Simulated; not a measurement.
# States layer by layer in 2H-WSSe under Zr₂CCl₂ MXene

The density of states of 2H-WSSe under Zr₂CCl₂ MXene, projected onto the atoms of each layer (r²SCAN-D4, 24 × 24 k-points in the plane). Symbols along the top name the layers, the dashed line is the Fermi level. The brightest or darkest 1 % of values share one colour.

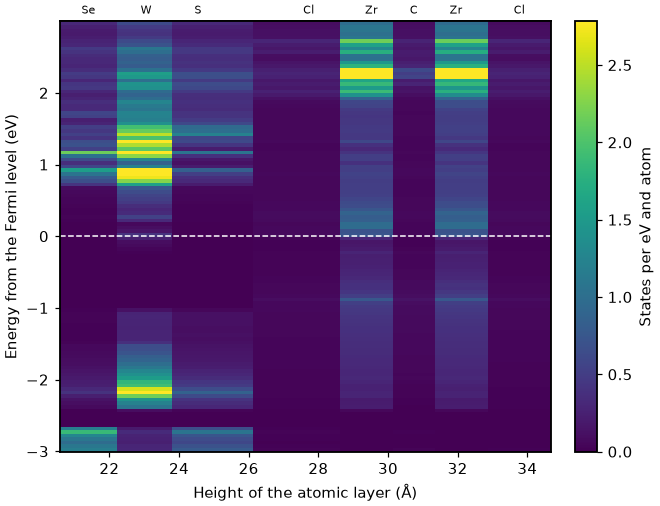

Within 1 eV of the Fermi level the W layer at 23.1 Å has the most states, 0.64 per eV and atom, and several layers, among them the Cl one at 27.7 Å, the fewest, 0.05. Spin–orbit coupling is left out. Both sheets share one cell in the plane, so at least one of them is strained.

Unless a measurement is named, the values are calculated.

Run time: 3.4 min on 4 threads of Arm Neoverse V1, shared host (SCF, bands and DOS, r2SCAN-D4, Zr2WCSeSCl2, 8 atoms, k-mesh 24×24×1, cutoff 500 eV).
